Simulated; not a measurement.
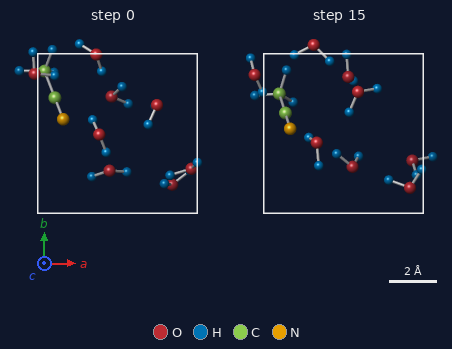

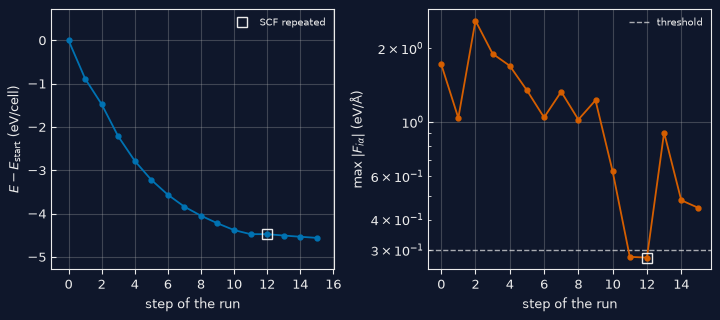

First and last geometry of a relaxation of an amorphous cell of composition H19C2NO8, with the history of the run. The picture is a ball-and-stick view of the cell of the calculation, seen along the c axis.

The cell holds 8 H2O + 1 CH3CN. The run prepares the start of a later molecular dynamics calculation, from a guessed geometry.

The calculation used DFT PBE-D3(BJ), scalar-relativistic, plane waves, PAW.

Input
```yaml
crystal:
  lattice:
    - [6.889419, 0.0, 0.0]
    - [0.0, 6.889419, 0.0]
    - [0.0, 0.0, 6.889419]
  atoms:
    - { symbol: O, position: [0.9628025, 0.2797851, 0.4788754] }
    - { symbol: H, position: [1.0006165, 0.3187048, 0.608568] }
    - { symbol: H, position: [0.8290623, 0.2389051, 0.4932694] }
    - { symbol: O, position: [0.3666418, 0.9957132, 0.9572505] }
    - { symbol: H, position: [0.2620825, 1.0617353, 0.8903681] }
    - { symbol: H, position: [0.4013709, 0.8905561, 0.8706441] }
    - { symbol: O, position: [0.3852829, 0.4944501, 0.9683629] }
    - { symbol: H, position: [0.343946, 0.5863669, 0.8703458] }
    - { symbol: H, position: [0.4286053, 0.3830261, 0.8943855] }
    - { symbol: O, position: [0.74713, 0.6789823, 0.8729002] }
    - { symbol: H, position: [0.7365525, 0.6723828, 0.7328668] }
    - { symbol: H, position: [0.6925009, 0.5571494, 0.9169138] }
    - { symbol: O, position: [0.4627527, 0.7324524, 0.2533859] }
    - { symbol: H, position: [0.5284684, 0.7943247, 0.3611729] }
    - { symbol: H, position: [0.567444, 0.6864016, 0.1716311] }
    - { symbol: O, position: [0.8420668, 0.1801092, 0.0499951] }
    - { symbol: H, position: [0.79373, 0.186164, 0.1818726] }
    - { symbol: H, position: [0.9528812, 0.2666241, 0.0503824] }
    - { symbol: O, position: [-0.0196611, 0.8750999, 0.6849785] }
    - { symbol: H, position: [0.1054504, 0.8644381, 0.6217468] }
    - { symbol: H, position: [-0.0291544, 1.011212, 0.7188631] }
    - { symbol: O, position: [0.4497837, 0.2676305, 0.4251988] }
    - { symbol: H, position: [0.3390915, 0.2306338, 0.3468197] }
    - { symbol: H, position: [0.5585061, 0.259648, 0.3364265] }
    - { symbol: C, position: [0.0428625, 0.8915417, 0.1965375] }
    - { symbol: C, position: [0.1073566, 0.724773, 0.310502] }
    - { symbol: "N", position: [0.1593797, 0.5902519, 0.4024295] }
    - { symbol: H, position: [-0.1153202, 0.8936108, 0.1876924] }
    - { symbol: H, position: [0.0920288, 1.0260981, 0.2642246] }
    - { symbol: H, position: [0.1021522, 0.8834997, 0.0498258] }
basis:
  ecutwfc: 420.0
kpoints:
  mp_grid: { grid: [1, 1, 1] }
hamiltonian:
  xc: pbe
  dispersion: d3bj
scf:
  occupations: { method: fermi_dirac, width: 0.05 }
  lower_state_search: "off"
relax:
  f_tol: 0.3
  max_steps: 15
  adjacent_minimum: "off"
```

Run as
```bash
dft run input.yaml --threads 1 --pin off --max-ram 3072MiB --backend cpu --events-out ev --progress --plain --runs-dir out
```

Q: Did the run converge, and what did it change?

A: The relaxation stopped without meeting its thresholds, so the last structure isn't shown to be converged. It used up its limit of 15 steps. The atom that moves furthest is H30 (1.43 Å roughly along [1 −3 1]). Largest moves by element: H 1.43 Å, O 1.30 Å, C 1.05 Å, N 0.81 Å. The cell doesn't change. Among the contacts that change: C25–C26 1.461 → 1.424 Å, O19–H21 0.969 → 0.998 Å, C26–N27 1.178 → 1.159 Å, O10–H11 0.969 → 0.988 Å. Among the angles between lasting bonds that change: H11–O10–H12 104.0° → 108.6°, H28–C25–H29 108.8° → 113.0°, H5–O4–H6 104.0° → 107.1°. The energy falls by 4.559 eV per cell of the calculation in 14 accepted moves (15 points after the start). Largest force component: 1.7 eV/Å at the start, 0.45 eV/Å at the end. 1 step only repeated the SCF at the same geometry. The forces were under the threshold at step 11 (counted from 0), but the run went on from there. The run took 35 s on 1 thread of Arm Neoverse V2, with other jobs on the host, peak memory 0.38 GiB.

Limits of the set-up: the periodic images lie only 6.9 Å apart, so the values are limited by the cell's size.
